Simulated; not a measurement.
Run report: Hg2Sb2Pt, geometry relaxation (part 1 of 3)

System: Hg2Sb2Pt (Immm, 5 atoms in the cell).
Method: DFT, r2SCAN+rVV10, plane waves, PAW, no spin polarisation.

The structure was built on a prototype by a generator; it need not be a known phase. The geometry comes from this level: PBEsol.

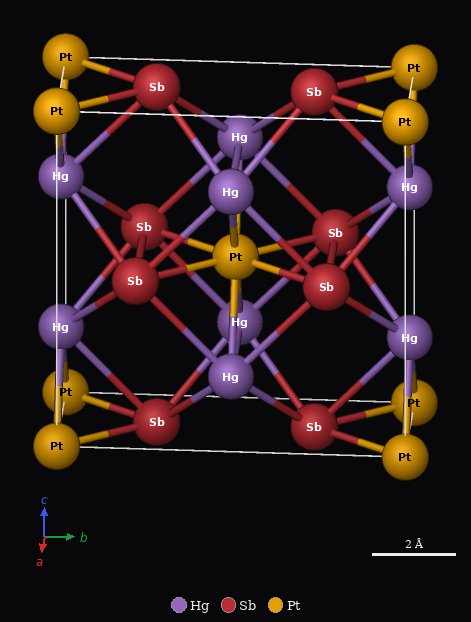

Fig. 1: The starting structure (ball-and-stick view of the cell 2 times as large as that of the calculation, set on its symmetry axes, seen at an oblique angle).

### Input
```yaml
crystal:
  lattice:
    - [-1.5246401967, 4.2301648107, 4.4977450089]
    - [1.5246401967, -4.2301648107, 4.4977450089]
    - [1.5246401967, 4.2301648107, -4.4977450089]
  atoms:
    - { symbol: Hg, position: [0.2756654765, 0.7756654765, 0.5] }
    - { symbol: Hg, position: [0.7243345235, 0.2243345235, 0.5] }
    - { symbol: Sb, position: [0.72595968, 0.5, 0.22595968] }
    - { symbol: Sb, position: [0.27404032, 0.5, 0.77404032] }
    - { symbol: Pt, position: [0.0, 0.0, 0.0] }
kpoints:
  mp_grid: { grid: [8, 8, 8] }
hamiltonian:
  xc: r2scan
  dispersion: rvv10
scf:
  occupations: { method: fermi_dirac, width: 0.03 }
relax:
  f_tol: 0.01
  cell: {}
  max_steps: 120
```

Launched with:
```bash
dft run input.yaml --threads 2 --pin off --max-ram 2211MiB --backend cpu --events-out ev --progress --plain --runs-dir out
```

### Output
```
basis.fft_grid_basis auto: the FFT boxes are laid along the combinations [[1, 0, 0], [0, 1, 1], [0, 0, 1]] of the cell's own vectors, 6.360, 3.049 and 6.360 Å long. The dense box has 54×25×54 points. Along the cell's own vectors, as sized, it would have 54×54×54, 2.16 times as many. Of the 8 symmetry operations that the crystal satisfies within crystal.symmetry.tolerance (time reversal apart; of a slab, those that keep its plane) the dense box along the cell's own vectors carries 8, and the one as laid loses 4 of those. basis.fft_grid_basis: typed keeps the cell's own vectors: state it where this run's energies or levels are differenced outside the engine with another run's, or held beside a run that keeps those vectors.
Engine: dft, x86_64-unknown-linux-gnu
Pseudopotentials: kind: paw
Pseudopotential: Hg, paw, valence charge 20, recommended cutoff 500 eV (meta_gga), Hg.paw
Pseudopotential: Sb, paw, valence charge 15, recommended cutoff 500 eV (meta_gga), Sb.paw
Pseudopotential: Pt, paw, valence charge 18, recommended cutoff 500 eV (meta_gga), Pt.paw
Functional definition: r2SCAN+rVV10
  parameter k0 = 0.174
  parameter k1 = 0.065
  parameter a1 = 4.9479
  exchange = r2scan_x(k0 = k0, k1 = k1, a1 = a1)
  correlation = r2scan_c + rvv10(11.95, 0.0093)
Crystal: 5 atoms, lattice volume = 116.032 Å³
Basis set: ecut = 500 eV, 2951 PW (Γ), FFT grids on a1, a2+a3, a3, exchange–correlation on 216×100×216 points (64 copies of the dense FFT grid, shifted against one another)
Bands: 53, of which v1, the nominal top of the filled ones, is band 44 counted from 1 (43 counted from 0)
Symmetry: 8 space group operations
Space group: Immm (ITA 71), of the structure as read, at distance tolerance 4.9e-5 Å
k-points: 95 of 512
Non-local potential: Hg, projectors of the file, l = 0: 3, l = 1: 2, l = 2: 2, l = 3: 1
Non-local potential: Sb, projectors of the file, l = 0: 2, l = 1: 2, l = 2: 2, l = 3: 2
Non-local potential: Pt, projectors of the file, l = 0: 3, l = 1: 2, l = 2: 2, l = 3: 1
PAW form: soft (Blöchl's): semilocal exchange-correlation on the pseudo side does not see the compensation charge
rVV10 density: all electrons in the spheres
PAW frozen core: Hg, regenerated for the run's functional (the file was generated under x = pbe(κ = 0.804, μ = 0.2195149727645171), c = pbe(β = 0.06672455060314922))
PAW frozen core: Sb, regenerated for the run's functional (the file was generated under x = pbe(κ = 0.804, μ = 0.2195149727645171), c = pbe(β = 0.06672455060314922))
PAW frozen core: Pt, regenerated for the run's functional (the file was generated under x = pbe(κ = 0.804, μ = 0.2195149727645171), c = pbe(β = 0.06672455060314922))
PAW one-centre angular grid: Hg, 590 points (default); XC on 160 Gauss nodes
PAW one-centre angular grid: Sb, 590 points (default); XC on 160 Gauss nodes
PAW one-centre angular grid: Pt, 590 points (default); XC on 160 Gauss nodes
Initial density: superposition of atomic densities (neutral atoms: chi_scale 0, normalization atom), corrected by the library's trained network
Initial wavefunctions: pseudopotential atomic-orbital guess
Functional: x = r2scan, c = r2scan + rvv10(b = 11.95, C = 0.0093); τ floored in thin density (d = 2e-4 eV/Å³)
SCF iter   1: F=—  HF=-53177.050016 eV  |F-HF|=—  |Δ(HF+E_count)|=         —  Δρ=8.56e-3  dr2=8.12e-2  dr2_τ=2.90e-2  ethr=1.77e-3  ⟨swp⟩=7.2  Hψ=19425  notcnv=0  defer=31
preconditioner: auto → Kerker (q_TF=auto, 2.605 Å⁻¹)  [metal: Δε(μ)=0.006 eV  Ē_g=10.207 eV  σ=0.030 eV  W_gap=0.05  n_scr=36 (ndim 8)  ℏωp=22.9 eV  f_vac=0.010  D(μ)=1.63/eV (n_scr^D=8)]
SCF iter   2: F=—  HF=-53177.063238 eV  |F-HF|=—  |Δ(HF+E_count)|=   1.32e-2  Δρ=4.06e-3  dr2=1.30e-2  dr2_τ=3.10e-3  ethr=9.23e-5  ⟨swp⟩=2.0  Hψ=8193  notcnv=0  defer=207
SCF iter   3: F=—  HF=-53177.065584 eV  |F-HF|=—  |Δ(HF+E_count)|=   2.35e-3  Δρ=1.75e-3  dr2=2.85e-3  dr2_τ=2.29e-4  ethr=1.48e-5  ⟨swp⟩=2.2  Hψ=6672  notcnv=0  defer=207
SCF iter   4: F=—  HF=-53177.066208 eV  |F-HF|=—  |Δ(HF+E_count)|=   6.24e-4  Δρ=3.74e-4  dr2=3.60e-4  dr2_τ=9.89e-6  ethr=3.24e-6  ⟨swp⟩=2.0  Hψ=6691  notcnv=0  defer=207
SCF iter   5: F=—  HF=-53177.066271 eV  |F-HF|=—  |Δ(HF+E_count)|=   6.33e-5  Δρ=1.19e-4  dr2=3.76e-5  dr2_τ=6.54e-7  ethr=4.09e-7  ⟨swp⟩=2.0  Hψ=6530  notcnv=0  defer=207
SCF iter   6: F=—  HF=-53177.066291 eV  |F-HF|=—  |Δ(HF+E_count)|=   2.00e-5  Δρ=3.28e-5  dr2=2.05e-6  dr2_τ=1.07e-7  ethr=4.27e-8  ⟨swp⟩=2.0  Hψ=6868  notcnv=0  defer=207
SCF iter   7: F=—  HF=-53177.066291 eV  |F-HF|=—  |Δ(HF+E_count)|=   4.27e-7  Δρ=1.19e-5  dr2=2.15e-7  dr2_τ=1.16e-8  ethr=2.33e-9  ⟨swp⟩=2.0  Hψ=6906  notcnv=0  defer=207
SCF iter   8: F=-53177.066291 eV  HF=-53177.066291 eV  |F-HF|=2.06e-8  |Δ(HF+E_count)|=   5.47e-8  Δρ=3.68e-6  dr2=3.48e-8  dr2_τ=1.97e-9  ethr=1.14e-10  ⟨swp⟩=4.1  Hψ=15896  notcnv=0
SCF 1 converged in 8 iterations: F = -53177.066291 eV  dr2 = 3.48e-8
  greatest PAW one-centre occupation: 1.001 electrons in one spin orbital (limit 2), on the Hg atom at site 1 (counted from 0), in its partial waves of l = 0
relax step   1: F+E_penalty+E_count = -53177.06629130 eV  Δ(F+E_penalty+E_count) = +0.000e0 eV  max|allowed force component| = 1.300e-1 eV/Å  Δτ_max = 0.0000 Å  P = +1.317 GPa  Ω = 116.032 Å³  (8 SCF iters, dr2 threshold 1.00e-7 eV, accepted)
Crystal: 5 atoms, lattice volume = 120.030 Å³
Basis set: ecut = 500 eV, 3063 PW (Γ), FFT grids on a1, a2+a3, a3, exchange–correlation on 216×100×216 points (64 copies of the dense FFT grid, shifted against one another)
rVV10 density: all electrons in the spheres
Initial density: handed on by an earlier stage of this run
Initial wavefunctions: those handed on with the density
iter 1 solved again at ethr=3.09e-5 eV; its pass at ethr=3.10e-3 eV (dr2=2.72e-2 eV) is discarded
SCF iter   1: F=—  HF=-53176.826825 eV  |F-HF|=—  |Δ(HF+E_count)|=         —  Δρ=4.11e-3  dr2=2.83e-2  dr2_τ=2.48e-1  ethr=3.09e-5  ⟨swp⟩=2.8  Hψ=25206  notcnv=0
preconditioner: auto → LDOS  [metal: Δε(μ)=0.014 eV  Ē_g=9.936 eV  σ=0.030 eV  W_gap=0.12  n_scr=44 (ndim 8)  ℏωp=22.5 eV  f_vac=0.013  D(μ)=2.70/eV (n_scr^D=8)  β→1.0]
SCF iter   2: F=—  HF=-53177.103457 eV  |F-HF|=—  |Δ(HF+E_count)|=   2.77e-1  Δρ=3.82e-3  dr2=1.79e-2  dr2_τ=1.99e-3  ethr=3.09e-5  ⟨swp⟩=3.1  Hψ=10678  notcnv=0
SCF iter   3: F=—  HF=-53177.098777 eV  |F-HF|=—  |Δ(HF+E_count)|=   4.68e-3  Δρ=1.17e-3  dr2=1.67e-3  dr2_τ=7.15e-5  ethr=2.03e-5  ⟨swp⟩=3.0  Hψ=9750  notcnv=0  defer=14
SCF iter   4: F=—  HF=-53177.098730 eV  |F-HF|=—  |Δ(HF+E_count)|=   4.62e-5  Δρ=3.74e-4  dr2=2.11e-4  dr2_τ=1.38e-5  ethr=1.90e-6  ⟨swp⟩=2.0  Hψ=8270  notcnv=0  defer=14
SCF iter   5: F=—  HF=-53177.098721 eV  |F-HF|=—  |Δ(HF+E_count)|=   9.73e-6  Δρ=1.64e-4  dr2=4.91e-5  dr2_τ=4.74e-6  ethr=2.39e-7  ⟨swp⟩=2.0  Hψ=8345  notcnv=0  defer=14
SCF iter   6: F=—  HF=-53177.098711 eV  |F-HF|=—  |Δ(HF+E_count)|=   9.94e-6  Δρ=5.45e-5  dr2=2.95e-6  dr2_τ=2.57e-7  ethr=5.58e-8  ⟨swp⟩=2.0  Hψ=8069  notcnv=0  defer=14
SCF iter   7: F=-53177.098711 eV  HF=-53177.098711 eV  |F-HF|=8.73e-8  |Δ(HF+E_count)|=   6.81e-9  Δρ=1.29e-5  dr2=2.52e-7  dr2_τ=2.98e-8  ethr=5.68e-10  ⟨swp⟩=5.0  Hψ=18411  notcnv=0
SCF 2 converged in 7 iterations: F = -53177.098711 eV  dr2 = 2.52e-7
relax step   2: F+E_penalty+E_count = -53177.09871059 eV  Δ(F+E_penalty+E_count) = -3.242e-2 eV  max|allowed force component| = 1.170e-1 eV/Å  Δτ_max = 0.0350 Å  P = -1.281 GPa  Ω = 120.030 Å³  energy of the carried Pulay correction = -1.114e-3 eV  (7 SCF iters, dr2 threshold 5.00e-7 eV, accepted)
Crystal: 5 atoms, lattice volume = 118.491 Å³
Basis set: ecut = 500 eV, 3015 PW (Γ), FFT grids on a1, a2+a3, a3, exchange–correlation on 216×100×216 points (64 copies of the dense FFT grid, shifted against one another)
rVV10 density: all electrons in the spheres
iter 1 solved again at ethr=5.37e-6 eV; its pass at ethr=3.10e-3 eV (dr2=4.72e-3 eV) is discarded
SCF iter   1: F=—  HF=-53176.952518 eV  |F-HF|=—  |Δ(HF+E_count)|=         —  Δρ=2.62e-3  dr2=4.82e-3  dr2_τ=2.77e-1  ethr=5.37e-6  ⟨swp⟩=2.8  Hψ=26744  notcnv=0
preconditioner: auto → Kerker (q_TF=auto, 2.596 Å⁻¹)  [metal: Δε(μ)=0.013 eV  Ē_g=10.046 eV  σ=0.030 eV  W_gap=0.10  n_scr=44 (ndim 8)  ℏωp=22.6 eV  f_vac=0.007  D(μ)=3.46/eV (n_scr^D=24)]
SCF iter   2: F=—  HF=-53177.108942 eV  |F-HF|=—  |Δ(HF+E_count)|=   1.56e-1  Δρ=1.63e-3  dr2=1.91e-3  dr2_τ=2.58e-4  ethr=5.37e-6  ⟨swp⟩=2.8  Hψ=10673  notcnv=0
SCF iter   3: F=—  HF=-53177.109334 eV  |F-HF|=—  |Δ(HF+E_count)|=   3.92e-4  Δρ=9.20e-4  dr2=6.85e-4  dr2_τ=3.62e-5  ethr=2.17e-6  ⟨swp⟩=1.1  Hψ=5044  notcnv=0
SCF iter   4: F=—  HF=-53177.109477 eV  |F-HF|=—  |Δ(HF+E_count)|=   1.42e-4  Δρ=1.45e-4  dr2=5.98e-5  dr2_τ=6.89e-6  ethr=7.78e-7  ⟨swp⟩=2.0  Hψ=7129  notcnv=0
SCF iter   5: F=—  HF=-53177.109492 eV  |F-HF|=—  |Δ(HF+E_count)|=   1.53e-5  Δρ=6.79e-5  dr2=9.11e-6  dr2_τ=3.90e-7  ethr=6.79e-8  ⟨swp⟩=2.0  Hψ=5433  notcnv=0
SCF iter   6: F=—  HF=-53177.109493 eV  |F-HF|=—  |Δ(HF+E_count)|=   1.11e-6  Δρ=2.21e-5  dr2=1.46e-6  dr2_τ=8.78e-8  ethr=1.03e-8  ⟨swp⟩=2.0  Hψ=7134  notcnv=0
SCF iter   7: F=-53177.109493 eV  HF=-53177.109493 eV  |F-HF|=1.09e-8  |Δ(HF+E_count)|=   3.19e-8  Δρ=7.55e-6  dr2=9.39e-8  dr2_τ=5.56e-9  ethr=5.68e-10  ⟨swp⟩=4.5  Hψ=15849  notcnv=0
SCF 3 converged in 7 iterations: F = -53177.109493 eV  dr2 = 9.39e-8
relax step   3: F+E_penalty+E_count = -53177.10949295 eV  Δ(F+E_penalty+E_count) = -1.078e-2 eV  max|allowed force component| = 1.901e-1 eV/Å  Δτ_max = 0.0437 Å  P = +0.493 GPa  Ω = 118.491 Å³  energy of the carried Pulay correction = -6.896e-4 eV  (7 SCF iters, dr2 threshold 5.00e-7 eV, accepted)
Crystal: 5 atoms, lattice volume = 118.354 Å³
Basis set: ecut = 500 eV, 2995 PW (Γ), FFT grids on a1, a2+a3, a3, exchange–correlation on 216×100×216 points (64 copies of the dense FFT grid, shifted against one another)
rVV10 density: all electrons in the spheres
iter 1 solved again at ethr=2.52e-6 eV; its pass at ethr=3.10e-3 eV (dr2=2.22e-3 eV) is discarded
SCF iter   1: F=—  HF=-53177.072959 eV  |F-HF|=—  |Δ(HF+E_count)|=         —  Δρ=1.49e-3  dr2=2.61e-3  dr2_τ=8.53e-2  ethr=2.52e-6  ⟨swp⟩=2.6  Hψ=26499  notcnv=0
preconditioner: auto → Kerker (q_TF=auto, 2.597 Å⁻¹)  [metal: Δε(μ)=0.019 eV  Ē_g=10.039 eV  σ=0.030 eV  W_gap=0.15  n_scr=44 (ndim 8)  ℏωp=22.6 eV  f_vac=0.006  D(μ)=3.17/eV (n_scr^D=20)]
SCF iter   2: F=—  HF=-53177.122774 eV  |F-HF|=—  |Δ(HF+E_count)|=   4.98e-2  Δρ=8.75e-4  dr2=1.20e-3  dr2_τ=7.60e-5  ethr=2.52e-6  ⟨swp⟩=2.0  Hψ=10073  notcnv=0
SCF iter   3: F=—  HF=-53177.122803 eV  |F-HF|=—  |Δ(HF+E_count)|=   2.88e-5  Δρ=4.56e-4  dr2=3.73e-4  dr2_τ=1.59e-5  ethr=1.36e-6  ⟨swp⟩=1.2  Hψ=5057  notcnv=0
SCF iter   4: F=—  HF=-53177.122832 eV  |F-HF|=—  |Δ(HF+E_count)|=   2.87e-5  Δρ=1.06e-4  dr2=5.25e-5  dr2_τ=2.43e-6  ethr=4.23e-7  ⟨swp⟩=2.0  Hψ=6037  notcnv=0
SCF iter   5: F=—  HF=-53177.122830 eV  |F-HF|=—  |Δ(HF+E_count)|=   1.87e-6  Δρ=5.43e-5  dr2=6.52e-6  dr2_τ=2.91e-7  ethr=5.97e-8  ⟨swp⟩=1.8  Hψ=5268  notcnv=0
SCF iter   6: F=—  HF=-53177.122831 eV  |F-HF|=—  |Δ(HF+E_count)|=   1.00e-6  Δρ=2.03e-5  dr2=1.18e-6  dr2_τ=6.25e-8  ethr=7.41e-9  ⟨swp⟩=2.1  Hψ=7696  notcnv=0
SCF iter   7: F=-53177.122831 eV  HF=-53177.122831 eV  |F-HF|=2.90e-8  |Δ(HF+E_count)|=   7.91e-9  Δρ=7.11e-6  dr2=9.56e-8  dr2_τ=5.86e-9  ethr=5.68e-10  ⟨swp⟩=4.2  Hψ=15748  notcnv=0
SCF 4 converged in 7 iterations: F = -53177.122831 eV  dr2 = 9.56e-8
relax step   4: F+E_penalty+E_count = -53177.12283092 eV  Δ(F+E_penalty+E_count) = -1.334e-2 eV  max|allowed force component| = 2.739e-2 eV/Å  Δτ_max = 0.0136 Å  P = +0.318 GPa  Ω = 118.354 Å³  energy of the carried Pulay correction = -6.514e-4 eV  (7 SCF iters, dr2 threshold 5.00e-7 eV, accepted)
Crystal: 5 atoms, lattice volume = 118.185 Å³
Basis set: ecut = 500 eV, 2979 PW (Γ), FFT grids on a1, a2+a3, a3, exchange–correlation on 216×100×216 points (64 copies of the dense FFT grid, shifted against one another)
rVV10 density: all electrons in the spheres
iter 1 solved again at ethr=2.10e-5 eV; its pass at ethr=3.10e-3 eV (dr2=1.85e-2 eV) is discarded
SCF iter   1: F=—  HF=-53176.509933 eV  |F-HF|=—  |Δ(HF+E_count)|=         —  Δρ=4.92e-3  dr2=1.91e-2  dr2_τ=1.34e0  ethr=2.10e-5  ⟨swp⟩=2.5  Hψ=27354  notcnv=0
preconditioner: auto → Kerker (q_TF=auto, 2.597 Å⁻¹)  [metal: Δε(μ)=0.008 eV  Ē_g=10.054 eV  σ=0.030 eV  W_gap=0.07  n_scr=44 (ndim 8)  ℏωp=22.7 eV  f_vac=0.003  D(μ)=2.17/eV (n_scr^D=8)]
SCF iter   2: F=—  HF=-53177.132367 eV  |F-HF|=—  |Δ(HF+E_count)|=   6.22e-1  Δρ=2.97e-3  dr2=7.89e-3  dr2_τ=7.22e-4  ethr=2.10e-5  ⟨swp⟩=3.2  Hψ=12377  notcnv=0  defer=1
SCF iter   3: F=—  HF=-53177.134289 eV  |F-HF|=—  |Δ(HF+E_count)|=   1.92e-3  Δρ=1.70e-3  dr2=3.50e-3  dr2_τ=1.79e-4  ethr=8.97e-6  ⟨swp⟩=1.3  Hψ=5173  notcnv=0  defer=1
SCF iter   4: F=—  HF=-53177.135078 eV  |F-HF|=—  |Δ(HF+E_count)|=   7.89e-4  Δρ=3.34e-4  dr2=1.58e-4  dr2_τ=2.40e-5  ethr=3.97e-6  ⟨swp⟩=2.0  Hψ=7170  notcnv=0  defer=1
SCF iter   5: F=—  HF=-53177.135130 eV  |F-HF|=—  |Δ(HF+E_count)|=   5.25e-5  Δρ=1.47e-4  dr2=7.16e-5  dr2_τ=5.63e-6  ethr=1.79e-7  ⟨swp⟩=2.2  Hψ=8260  notcnv=0  defer=1
SCF iter   6: F=—  HF=-53177.135137 eV  |F-HF|=—  |Δ(HF+E_count)|=   6.68e-6  Δρ=6.16e-5  dr2=5.89e-6  dr2_τ=7.82e-7  ethr=8.13e-8  ⟨swp⟩=2.2  Hψ=6062  notcnv=0  defer=1
SCF iter   7: F=-53177.135140 eV  HF=-53177.135140 eV  |F-HF|=2.19e-7  |Δ(HF+E_count)|=   2.87e-6  Δρ=1.87e-5  dr2=3.66e-7  dr2_τ=2.80e-8  ethr=5.68e-10  ⟨swp⟩=3.3  Hψ=20990  notcnv=0
SCF 5 converged in 7 iterations: F = -53177.135140 eV  dr2 = 3.66e-7
relax step   5: F+E_penalty+E_count = -53177.13514014 eV  Δ(F+E_penalty+E_count) = -1.231e-2 eV  max|allowed force component| = 6.254e-2 eV/Å  Δτ_max = 0.0523 Å  P = +0.566 GPa  Ω = 118.185 Å³  energy of the carried Pulay correction = -6.045e-4 eV  (7 SCF iters, dr2 threshold 5.00e-7 eV, accepted)
```

The r2SCAN+rVV10 relaxation behind this (5 atoms in its input) took 9 min of wall time on 2 threads of AMD EPYC (Zen 3), with a peak memory of 1.2 GiB. The host was shared, and the program was a development build.
